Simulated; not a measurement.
# An O vacancy in antifluorite Li2O, 95 atoms, charge +2, part 2 of 2

PAW.

## 3. Single point with HSE06

Contents of in.yaml:

```yaml
crystal:
  lattice:
    - [9.159774, 0.000000, 0.000000]
    - [0.000000, 9.159774, 0.000000]
    - [0.000000, 0.000000, 9.159774]
  atoms:
    - { symbol: Li, position: [0.374269, 0.124397, 0.124264] }
    - { symbol: Li, position: [0.375738, 0.120487, 0.623998] }
    - { symbol: Li, position: [0.375763, 0.624148, 0.120347] }
    - { symbol: Li, position: [0.356059, 0.643825, 0.643672] }
    - { symbol: Li, position: [0.875017, 0.124881, 0.124731] }
    - { symbol: Li, position: [0.875463, 0.124428, 0.625466] }
    - { symbol: Li, position: [0.875480, 0.625611, 0.124276] }
    - { symbol: Li, position: [0.879419, 0.624152, 0.623988] }
    - { symbol: Li, position: [0.124153, 0.374459, 0.124256] }
    - { symbol: Li, position: [0.120291, 0.375961, 0.623992] }
    - { symbol: Li, position: [0.124624, 0.875216, 0.124709] }
    - { symbol: Li, position: [0.124173, 0.875698, 0.625435] }
    - { symbol: Li, position: [0.623899, 0.375927, 0.120361] }
    - { symbol: Li, position: [0.643595, 0.356300, 0.643689] }
    - { symbol: Li, position: [0.625360, 0.875656, 0.124288] }
    - { symbol: Li, position: [0.623906, 0.879635, 0.624010] }
    - { symbol: Li, position: [0.124163, 0.124390, 0.374333] }
    - { symbol: Li, position: [0.124628, 0.124878, 0.875075] }
    - { symbol: Li, position: [0.120279, 0.624143, 0.375812] }
    - { symbol: Li, position: [0.124170, 0.625599, 0.875550] }
    - { symbol: Li, position: [0.623895, 0.120498, 0.375789] }
    - { symbol: Li, position: [0.625357, 0.124443, 0.875524] }
    - { symbol: Li, position: [0.643599, 0.643804, 0.356165] }
    - { symbol: Li, position: [0.623903, 0.624173, 0.879499] }
    - { symbol: Li, position: [0.124724, 0.124927, 0.124795] }
    - { symbol: Li, position: [0.124273, 0.124496, 0.625556] }
    - { symbol: Li, position: [0.124273, 0.625684, 0.124350] }
    - { symbol: Li, position: [0.120382, 0.624196, 0.624051] }
    - { symbol: Li, position: [0.625488, 0.124456, 0.124315] }
    - { symbol: Li, position: [0.623970, 0.120632, 0.624028] }
    - { symbol: Li, position: [0.624000, 0.624166, 0.120456] }
    - { symbol: Li, position: [0.643759, 0.643985, 0.643842] }
    - { symbol: Li, position: [0.356002, 0.356215, 0.356088] }
    - { symbol: Li, position: [0.375787, 0.375955, 0.879458] }
    - { symbol: Li, position: [0.375741, 0.879573, 0.375844] }
    - { symbol: Li, position: [0.374286, 0.875686, 0.875568] }
    - { symbol: Li, position: [0.879377, 0.375992, 0.375819] }
    - { symbol: Li, position: [0.875503, 0.374462, 0.875561] }
    - { symbol: Li, position: [0.875476, 0.875708, 0.374345] }
    - { symbol: Li, position: [0.875020, 0.875214, 0.875100] }
    - { symbol: Li, position: [0.375786, 0.376034, 0.120419] }
    - { symbol: Li, position: [0.356119, 0.356326, 0.643763] }
    - { symbol: Li, position: [0.374326, 0.875763, 0.124371] }
    - { symbol: Li, position: [0.375811, 0.879651, 0.624073] }
    - { symbol: Li, position: [0.875511, 0.374590, 0.124343] }
    - { symbol: Li, position: [0.879419, 0.376059, 0.624064] }
    - { symbol: Li, position: [0.875053, 0.875312, 0.124814] }
    - { symbol: Li, position: [0.875547, 0.875788, 0.625583] }
    - { symbol: Li, position: [0.375788, 0.120554, 0.375897] }
    - { symbol: Li, position: [0.374324, 0.124473, 0.875631] }
    - { symbol: Li, position: [0.356119, 0.643886, 0.356185] }
    - { symbol: Li, position: [0.375802, 0.624184, 0.879507] }
    - { symbol: Li, position: [0.875533, 0.124501, 0.374433] }
    - { symbol: Li, position: [0.875047, 0.124955, 0.875148] }
    - { symbol: Li, position: [0.879419, 0.624230, 0.375889] }
    - { symbol: Li, position: [0.875541, 0.625684, 0.875638] }
    - { symbol: Li, position: [0.120330, 0.376034, 0.375890] }
    - { symbol: Li, position: [0.124298, 0.374567, 0.875616] }
    - { symbol: Li, position: [0.124273, 0.875756, 0.374403] }
    - { symbol: Li, position: [0.124773, 0.875288, 0.875130] }
    - { symbol: Li, position: [0.643672, 0.356328, 0.356177] }
    - { symbol: Li, position: [0.624019, 0.376079, 0.879530] }
    - { symbol: Li, position: [0.623979, 0.879657, 0.375905] }
    - { symbol: Li, position: [0.625502, 0.875806, 0.875645] }
    - { symbol: O, position: [0.999861, 0.000086, 0.999951] }
    - { symbol: O, position: [0.999867, 0.000096, 0.499941] }
    - { symbol: O, position: [0.999865, 0.500081, 0.999963] }
    - { symbol: O, position: [0.999859, 0.500092, 0.499927] }
    - { symbol: O, position: [0.499863, 0.000098, 0.999964] }
    - { symbol: O, position: [0.499851, 0.000087, 0.499929] }
    - { symbol: O, position: [0.499868, 0.500080, 0.999931] }
    - { symbol: O, position: [0.251295, 0.251507, 0.999948] }
    - { symbol: O, position: [0.252613, 0.252849, 0.499918] }
    - { symbol: O, position: [0.251307, 0.748645, 0.999946] }
    - { symbol: O, position: [0.252628, 0.747325, 0.499946] }
    - { symbol: O, position: [0.748421, 0.251524, 0.999936] }
    - { symbol: O, position: [0.747097, 0.252868, 0.499948] }
    - { symbol: O, position: [0.748434, 0.748646, 0.999956] }
    - { symbol: O, position: [0.747100, 0.747336, 0.499974] }
    - { symbol: O, position: [0.251286, 0.000072, 0.251379] }
    - { symbol: O, position: [0.251310, 0.000085, 0.748505] }
    - { symbol: O, position: [0.252616, 0.500052, 0.252686] }
    - { symbol: O, position: [0.252628, 0.500086, 0.747193] }
    - { symbol: O, position: [0.748430, 0.000091, 0.251380] }
    - { symbol: O, position: [0.748418, 0.000107, 0.748510] }
    - { symbol: O, position: [0.747106, 0.500088, 0.252686] }
    - { symbol: O, position: [0.747122, 0.500119, 0.747208] }
    - { symbol: O, position: [0.999848, 0.251518, 0.251371] }
    - { symbol: O, position: [0.999862, 0.251534, 0.748509] }
    - { symbol: O, position: [0.999864, 0.748657, 0.251386] }
    - { symbol: O, position: [0.999872, 0.748644, 0.748505] }
    - { symbol: O, position: [0.499829, 0.252831, 0.252688] }
    - { symbol: O, position: [0.499859, 0.252846, 0.747189] }
    - { symbol: O, position: [0.499874, 0.747322, 0.252696] }
    - { symbol: O, position: [0.499888, 0.747330, 0.747205] }
  symmetry: { detect: false }
kpoints:
  mp_grid: { grid: [1, 1, 1], shift: [0.25, 0.25, 0.25] }
hamiltonian:
  xc: hse06
total_charge: 2
scf:
  occupations: { method: fermi_dirac, width: 0.01 }
output:
  forces: true
  eigenvalues: true
  populations: true
  charged_corrections: { epsilon: 8.1 }
  eigenstates: { kpoints: [[0.25, 0.25, 0.25]], e_range: [-6.0, 6.0], localisation: true }
```

The run is started by

```
$ dft run in.yaml --threads 8 --pin off --max-ram 118750MiB --runs-dir r --events-out ev --progress --plain --backend cuda --devices 0, --max-vram 170GiB
```

From the report of the run (the log itself wasn't saved):

```csv
item,value
plane waves,15155
k points,1
bands,283
electrons,376
SCF iterations,16
outer exchange loops,2
free energy (eV),-30793.5630
E at zero smearing (eV),-30793.5630
Fermi energy (eV),3.772
largest force (eV/Å),0.114 on atom 23
monopole term (eV),1.101
```

Wall time 10 s (1 × NVIDIA GB200 with 8 threads of Arm Neoverse-V2, shared host); peak host memory 2.9 GiB.

Spacing of the frontier levels at the single k point (¼, ¼, ¼): 4.01 eV (1.762 to 5.775 eV).

Frontier states and how far they spread:

```csv
level (eV),spin,filling,atoms sharing it,main element,its share,largest atom
-0.20,both,2.00,22.6,O,0.85,O66 (0.10)
-0.20,both,2.00,22.6,O,0.85,–
-0.16,both,2.00,19.4,O,0.85,O65 (0.16)
-0.16,both,2.00,19.4,O,0.85,O65 (0.16)
-0.14,both,2.00,26.6,O,0.86,–
0.00,both,2.00,32.4,O,0.87,–
0.00,both,2.00,32.4,O,0.87,–
4.01,both,0.00,13.0,Li,0.82,–
```

On these atoms HSE06 leaves forces up to 0.11 eV/Å (on Li23), as they were relaxed at another level of theory (and may have been on other k points).

## 4. The band

Contents of in.yaml:

```yaml
crystal:
  lattice:
    - [9.159774, 0.000000, 0.000000]
    - [0.000000, 9.159774, 0.000000]
    - [0.000000, 0.000000, 9.159774]
  atoms:
    - { symbol: Li, position: [0.374269, 0.124397, 0.124264] }
    - { symbol: Li, position: [0.375738, 0.120487, 0.623998] }
    - { symbol: Li, position: [0.375763, 0.624148, 0.120347] }
    - { symbol: Li, position: [0.356059, 0.643825, 0.643672] }
    # ... 9 atom lines left out here ...
    - { symbol: Li, position: [0.643595, 0.356300, 0.643689] }
    # ... 8 atom lines left out here ...
    - { symbol: Li, position: [0.643599, 0.643804, 0.356165] }
    # ... 8 atom lines left out here ...
    - { symbol: Li, position: [0.643759, 0.643985, 0.643842] }
    - { symbol: Li, position: [0.356002, 0.356215, 0.356088] }
    # ... 8 atom lines left out here ...
    - { symbol: Li, position: [0.356119, 0.356326, 0.643763] }
    # ... 8 atom lines left out here ...
    - { symbol: Li, position: [0.356119, 0.643886, 0.356185] }
    # ... 9 atom lines left out here ...
    - { symbol: Li, position: [0.643672, 0.356328, 0.356177] }
    # ... 15 atom lines left out here ...
    - { symbol: O, position: [0.747097, 0.252868, 0.499948] }
    # ... 18 atom lines left out here ...
  symmetry: { detect: false }
kpoints:
  mp_grid: { grid: [1, 1, 1], shift: [0.25, 0.25, 0.25] }
hamiltonian:
  xc: pbesol
total_charge: 2
scf:
  occupations: { method: fermi_dirac, width: 0.01 }
neb:
  images: 5
  f_tol: 0.06
  max_iterations: 90
  relax_end_points: true
  final_atoms:
    - { symbol: Li, position: [0.374269, 0.124397, 0.124264] }
    - { symbol: Li, position: [0.375738, 0.120487, 0.623998] }
    - { symbol: Li, position: [0.375763, 0.624148, 0.120347] }
    - { symbol: Li, position: [0.356059, 0.643825, 0.643672] }
    # ... 9 atom lines left out here ...
    - { symbol: Li, position: [0.643595, 0.356300, 0.643689] }
    # ... 8 atom lines left out here ...
    - { symbol: Li, position: [0.643599, 0.643804, 0.356165] }
    # ... 8 atom lines left out here ...
    - { symbol: Li, position: [0.643759, 0.643985, 0.643842] }
    - { symbol: Li, position: [0.356002, 0.356215, 0.356088] }
    # ... 8 atom lines left out here ...
    - { symbol: Li, position: [0.356119, 0.356326, 0.643763] }
    # ... 8 atom lines left out here ...
    - { symbol: Li, position: [0.356119, 0.643886, 0.356185] }
    # ... 9 atom lines left out here ...
    - { symbol: Li, position: [0.643672, 0.356328, 0.356177] }
    # ... 15 atom lines left out here ...
    - { symbol: O, position: [0.500000, 0.500000, 0.500000] }
    # ... 18 atom lines left out here ...
```

The run is started by

```
$ dft run in.yaml --threads 8 --pin off --max-ram 118750MiB --runs-dir r --events-out ev --progress --plain --backend cuda --devices 0, --max-vram 170GiB
```

From the report of the run (the log itself wasn't saved):

```csv
item,value
plane waves,15155
k points,1
bands,283
electrons,376
SCF iterations of the last step,7
free energy (eV),-30479.6552
E at zero smearing (eV),-30479.6552
Fermi energy (eV),4.772
largest force (eV/Å),0.026 on atom 23
```

It took 28 s on 1 × NVIDIA GB200 with 8 threads of Arm Neoverse-V2, shared host; peak host memory 2.3 GiB.

The converged band, image by image:

```csv
image,path (Å),energy (eV),O77: x,y,z (Å)
0,0.00,0.000,6.843,2.316,4.579
1,0.71,0.578,6.587,2.715,4.585
2,1.42,1.736,6.388,3.276,4.582
3,2.14,2.146,6.156,3.873,4.580
4,2.86,1.731,5.561,4.105,4.582
5,3.56,0.576,5.002,4.301,4.578
6,4.27,0.000,4.604,4.555,4.579
```

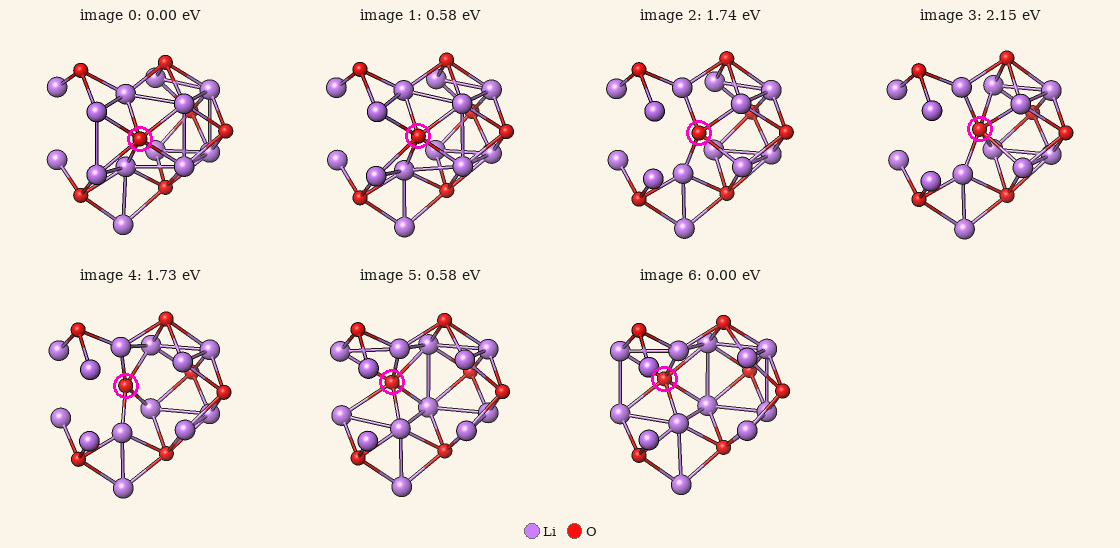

The atoms about the path in each image; O77 is ringed.

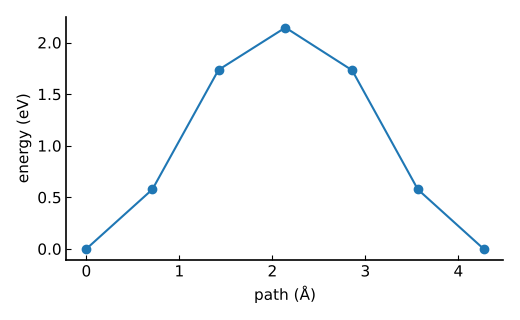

Energy along the path.

At the highest image the nearest atoms to O77 are Li61 at 1.70 Å, Li14 at 1.70 Å, Li23 at 2.02 Å, Li46 at 2.03 Å, Li32 at 2.13 Å.

The barrier read from these images is 2.15 eV, at the single k point (¼, ¼, ¼) in a cell of 95 atoms; the order of the top was left open.

## 5. Single point with HSE06

Contents of in.yaml:

```yaml
crystal:
  lattice:
    - [9.159774, 0.000000, 0.000000]
    - [0.000000, 9.159774, 0.000000]
    - [0.000000, 0.000000, 9.159774]
  atoms:
    - { symbol: Li, position: [0.371575, 0.121486, 0.122906] }
    - { symbol: Li, position: [0.369995, 0.119126, 0.624324] }
    - { symbol: Li, position: [0.378116, 0.621996, 0.121592] }
    - { symbol: Li, position: [0.360572, 0.639944, 0.640820] }
    - { symbol: Li, position: [0.871929, 0.127817, 0.121289] }
    - { symbol: Li, position: [0.890331, 0.111182, 0.640738] }
    - { symbol: Li, position: [0.877660, 0.627228, 0.120565] }
    - { symbol: Li, position: [0.882071, 0.631813, 0.626683] }
    - { symbol: Li, position: [0.125352, 0.375682, 0.125404] }
    - { symbol: Li, position: [0.111145, 0.377128, 0.623735] }
    - { symbol: Li, position: [0.125214, 0.875481, 0.124412] }
    - { symbol: Li, position: [0.125578, 0.875794, 0.625900] }
    - { symbol: Li, position: [0.627941, 0.379274, 0.110514] }
    - { symbol: Li, position: [0.617103, 0.376461, 0.670862] }
    - { symbol: Li, position: [0.625272, 0.875771, 0.124528] }
    - { symbol: Li, position: [0.626677, 0.866975, 0.622786] }
    - { symbol: Li, position: [0.126668, 0.127135, 0.375536] }
    - { symbol: Li, position: [0.122571, 0.124878, 0.875391] }
    - { symbol: Li, position: [0.123067, 0.624757, 0.375681] }
    - { symbol: Li, position: [0.126626, 0.625765, 0.875244] }
    - { symbol: Li, position: [0.605448, 0.105223, 0.359244] }
    - { symbol: Li, position: [0.622762, 0.124832, 0.878476] }
    - { symbol: Li, position: [0.649613, 0.604889, 0.377471] }
    - { symbol: Li, position: [0.626948, 0.628166, 0.879298] }
    - { symbol: Li, position: [0.122806, 0.125140, 0.124871] }
    - { symbol: Li, position: [0.127207, 0.127268, 0.624732] }
    - { symbol: Li, position: [0.127119, 0.625942, 0.124392] }
    - { symbol: Li, position: [0.123058, 0.624967, 0.623875] }
    - { symbol: Li, position: [0.623126, 0.125273, 0.119514] }
    - { symbol: Li, position: [0.607482, 0.111963, 0.637403] }
    - { symbol: Li, position: [0.627428, 0.628845, 0.124425] }
    - { symbol: Li, position: [0.647922, 0.614681, 0.628414] }
    - { symbol: Li, position: [0.361315, 0.357547, 0.362295] }
    - { symbol: Li, position: [0.375020, 0.373405, 0.880282] }
    - { symbol: Li, position: [0.376892, 0.877350, 0.375281] }
    - { symbol: Li, position: [0.374837, 0.873019, 0.875143] }
    - { symbol: Li, position: [0.864177, 0.398096, 0.371623] }
    - { symbol: Li, position: [0.878666, 0.377697, 0.875614] }
    - { symbol: Li, position: [0.874656, 0.873199, 0.376047] }
    - { symbol: Li, position: [0.875641, 0.877304, 0.875553] }
    - { symbol: Li, position: [0.374781, 0.372888, 0.121301] }
    - { symbol: Li, position: [0.355238, 0.355655, 0.640456] }
    - { symbol: Li, position: [0.374831, 0.872756, 0.124624] }
    - { symbol: Li, position: [0.377127, 0.876820, 0.624487] }
    - { symbol: Li, position: [0.878074, 0.377035, 0.120745] }
    - { symbol: Li, position: [0.854764, 0.399748, 0.622680] }
    - { symbol: Li, position: [0.875743, 0.876799, 0.124690] }
    - { symbol: Li, position: [0.874716, 0.873248, 0.624236] }
    - { symbol: Li, position: [0.369128, 0.120301, 0.375437] }
    - { symbol: Li, position: [0.371442, 0.121925, 0.876889] }
    - { symbol: Li, position: [0.361156, 0.640523, 0.359106] }
    - { symbol: Li, position: [0.377840, 0.622301, 0.878530] }
    - { symbol: Li, position: [0.889942, 0.110714, 0.358935] }
    - { symbol: Li, position: [0.871933, 0.128509, 0.878246] }
    - { symbol: Li, position: [0.881779, 0.632409, 0.373244] }
    - { symbol: Li, position: [0.877228, 0.628024, 0.879349] }
    - { symbol: Li, position: [0.116585, 0.376839, 0.376999] }
    - { symbol: Li, position: [0.125664, 0.375396, 0.875258] }
    - { symbol: Li, position: [0.125627, 0.875766, 0.373836] }
    - { symbol: Li, position: [0.125327, 0.875406, 0.875359] }
    - { symbol: Li, position: [0.625798, 0.367482, 0.329330] }
    - { symbol: Li, position: [0.629275, 0.378134, 0.889567] }
    - { symbol: Li, position: [0.626932, 0.861331, 0.376043] }
    - { symbol: Li, position: [0.625482, 0.875569, 0.874386] }
    - { symbol: O, position: [0.998742, 0.002606, 0.999961] }
    - { symbol: O, position: [0.997888, 0.003497, 0.499932] }
    - { symbol: O, position: [0.006365, 0.500526, 0.999759] }
    - { symbol: O, position: [0.998282, 0.503977, 0.499561] }
    - { symbol: O, position: [0.499381, 0.997943, 0.999592] }
    - { symbol: O, position: [0.500180, 0.000224, 0.500010] }
    - { symbol: O, position: [0.498237, 0.498994, 0.000152] }
    - { symbol: O, position: [0.247773, 0.249566, 0.000221] }
    - { symbol: O, position: [0.249981, 0.250329, 0.499847] }
    - { symbol: O, position: [0.252438, 0.748919, 0.999853] }
    - { symbol: O, position: [0.253336, 0.748043, 0.500003] }
    - { symbol: O, position: [0.748819, 0.248387, 0.999769] }
    - { symbol: O, position: [0.672089, 0.422816, 0.500022] }
    - { symbol: O, position: [0.750341, 0.756536, 0.000195] }
    - { symbol: O, position: [0.753827, 0.748586, 0.500325] }
    - { symbol: O, position: [0.249502, 0.999806, 0.251874] }
    - { symbol: O, position: [0.249619, 0.999669, 0.748008] }
    - { symbol: O, position: [0.253799, 0.498239, 0.254896] }
    - { symbol: O, position: [0.252676, 0.498682, 0.745757] }
    - { symbol: O, position: [0.748455, 0.002834, 0.254088] }
    - { symbol: O, position: [0.748084, 0.004030, 0.744931] }
    - { symbol: O, position: [0.753071, 0.501789, 0.228487] }
    - { symbol: O, position: [0.751713, 0.503352, 0.771552] }
    - { symbol: O, position: [0.994120, 0.252002, 0.255185] }
    - { symbol: O, position: [0.994415, 0.251230, 0.745266] }
    - { symbol: O, position: [0.001933, 0.751848, 0.250902] }
    - { symbol: O, position: [0.001711, 0.752144, 0.748969] }
    - { symbol: O, position: [0.495522, 0.244475, 0.245519] }
    - { symbol: O, position: [0.494289, 0.245689, 0.754327] }
    - { symbol: O, position: [0.501021, 0.744638, 0.254514] }
    - { symbol: O, position: [0.501843, 0.744374, 0.744690] }
  symmetry: { detect: false }
kpoints:
  mp_grid: { grid: [1, 1, 1], shift: [0.25, 0.25, 0.25] }
hamiltonian:
  xc: hse06
total_charge: 2
scf:
  occupations: { method: fermi_dirac, width: 0.01 }
output:
  forces: true
  eigenvalues: true
  populations: true
  charged_corrections: { epsilon: 8.1 }
  eigenstates: { kpoints: [[0.25, 0.25, 0.25]], e_range: [-6.0, 6.0], localisation: true }
```

The run is started by

```
$ dft run in.yaml --threads 8 --pin off --max-ram 118750MiB --runs-dir r --events-out ev --progress --plain --backend cuda --devices 0, --max-vram 170GiB
```

Only the run's report was kept, not its log:

```csv
item,value
plane waves,15155
k points,1
bands,283
electrons,376
SCF iterations,17
outer exchange loops,2
free energy (eV),-30791.3399
E at zero smearing (eV),-30791.3399
Fermi energy (eV),4.423
largest force (eV/Å),0.158 on atom 77
monopole term (eV),1.101
```

Wall time 12 s (1 × NVIDIA GB200 with 8 threads of Arm Neoverse-V2, shared host); peak host memory 2.9 GiB.

At the single k point (¼, ¼, ¼) the filled levels end at 2.050 eV and the empty ones begin at 6.796 eV, a spacing of 4.75 eV.

Frontier states and how far they spread:

```csv
level (eV),spin,filling,atoms sharing it,main element,its share,largest atom
-0.50,both,2.00,22.2,O,0.85,O74 (0.12)
-0.48,both,2.00,22.3,O,0.85,–
-0.47,both,2.00,31.9,O,0.86,–
-0.38,both,2.00,33.0,O,0.86,–
-0.28,both,2.00,22.8,O,0.87,–
-0.11,both,2.00,4.2,O,0.86,O77 (0.46)
0.00,both,2.00,6.0,O,0.85,O77 (0.31)
4.75,both,0.00,21.4,Li,0.78,–
```

## 6. Summary of results

This closing draws on all 2 parts.

| level | time | top filled to lowest empty (eV) |
| --- | --- | --- |
| PBEsol, relaxation | 3.4 s (GPU) | 2.61 |
| HSE06 | 10 s (GPU) | 4.01 |
| HSE06, at the band's top | 12 s (GPU) | 4.75 |

```
                   quantity                             value
                 relaxation  5 recorded steps, 3.10 eV gained
              largest shift                     0.31 Å (Li23)
barrier forwards, backwards                     2.15, 2.15 eV
                       jump                       O by 3.17 Å
            band iterations                                17
    top less start by HSE06                           2.22 eV
```

Relaxation gains 3.10 eV, with shifts up to 0.31 Å (Li23). The PBEsol barrier is 2.15 eV forwards and 2.15 eV back, about 83 times kT at 300 K, without charge corrections. The cell's size and k points aren't converged for it. The program's check left the order of the top open. On the same two geometries HSE06 gives 2.22 eV. At the same k points, PBEsol gives a spacing 1.40 eV smaller than the 4.01 eV of HSE06. In a defect cell this spacing can involve defect levels, so it need not be the gap.
